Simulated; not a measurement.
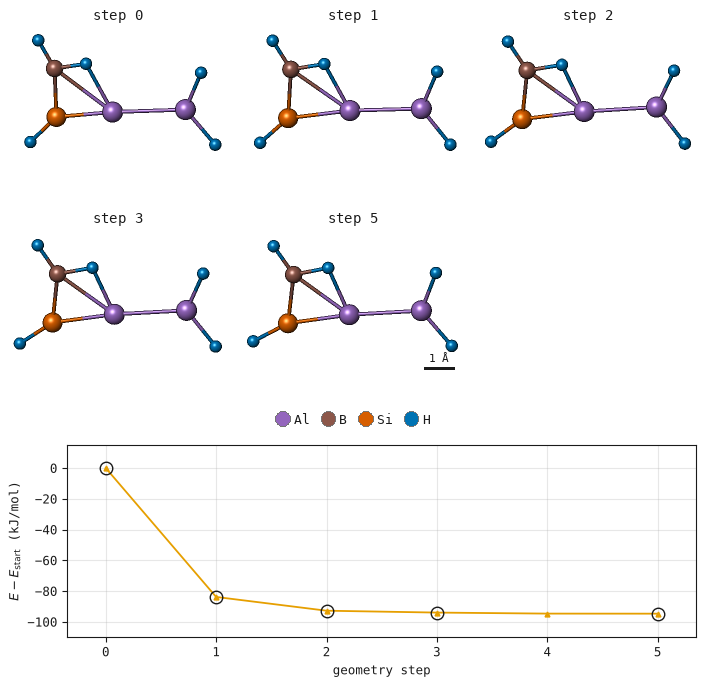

Frames of a relaxation of Al2BSiH5, marked on the history of the run. The picture is a ball-and-stick view, seen at a tilt.

The calculation used RKS PBE-D4/def2-SVP. (force threshold 0.03 eV/Å; at most 250 steps)

Describe the path.

Answer. The largest move after the best rigid fit is that of an H atom, 0.43 Å. Largest moves by element: H 0.43 Å, Si 0.19 Å, B 0.17 Å, Al 0.09 Å. Near-neighbour distances that change, for instance: Al–Si 2.017 → 2.234 Å, Al–B 2.454 → 2.318 Å, B–H 1.150 → 1.280 Å, Al–H 1.954 → 1.844 Å. Among the angles between lasting bonds that change: Al–Si–H 143.2° → 161.0°, Si–B–H 152.4° → 138.9°, Al–Si–B 78.6° → 67.6°. After 5 geometry steps the energy has fallen by 94.7 kJ/mol. The largest force component goes from 3.6 to 0.018 eV/Å. From step 0 to 1: an H atom moves most (0.19 Å), energy −83.8 kJ/mol. From step 1 to 2: an H atom moves most (0.14 Å), energy −8.95 kJ/mol. From step 2 to 3: an H atom moves most (0.06 Å), energy −1.22 kJ/mol. From step 3 to 5: an H atom moves most (0.10 Å), energy −0.71 kJ/mol.

```csv
step,"E − E(0), kJ/mol","largest force component, eV/Å"
0,0.00,3.5688
1,-83.82,0.8862
2,-92.77,0.1618
3,-93.99,0.1108
4,-94.65,0.0403
5,-94.70,0.0177
```

Timing: the run behind this (9 atoms in its input) took 8.5 s (wall time) on 2 threads of Intel Xeon at 2.3 GHz. The command was `dft run in.yaml --threads 2 --pin off --events-out ev --progress --plain --max-ram 4352MiB`. The host was shared, and the program was a development build.
